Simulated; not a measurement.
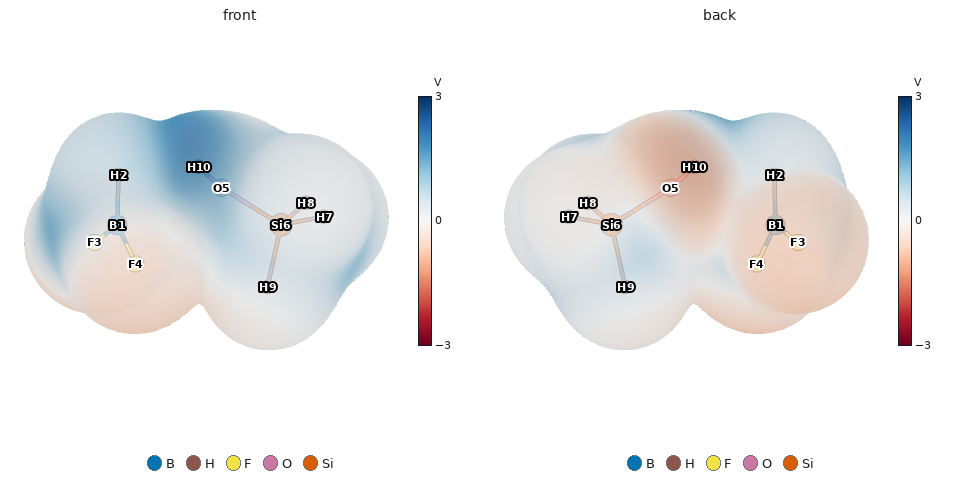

*BF2H···H4OSi. The molecular electrostatic potential painted on the density surface at 0.001 e/bohr³, seen from the front and from behind; red is negative and blue positive.*

Not at a stationary point (largest force 1.0 eV/Å).

All numbers below come from RKS B3LYP/def2-SVP.

```xyz
10

B     0.1177    0.4930    0.0255
H     0.1003    0.4246    1.2184
F     1.2237    0.8032   -0.6189
F    -0.9998    0.3330   -0.6621
O     0.1719   -2.0311    0.6737
Si   -0.7451   -3.2068   -0.1042
H     0.1107   -4.4181   -0.2202
H    -1.9800   -3.5284    0.6739
H    -1.1281   -2.7399   -1.4629
H    -0.2260   -1.4109    1.3238
```

Question: Which sites attract a positive test charge, and which a negative one?

Answer: A positive charge is drawn to the negative regions and a negative charge to the positive ones. The most negative region (about −1.0 V) lies over O5, the most positive (about +2.0 V) over H10. O5 is a likely acceptor of a hydrogen bond.

The B3LYP/def2-SVP relaxation behind this (10 atoms in its input) took 24 s (wall time) on 2 threads of Arm Neoverse V1, with a peak memory of 0.2 GiB. The host was shared, and the program was a development build.
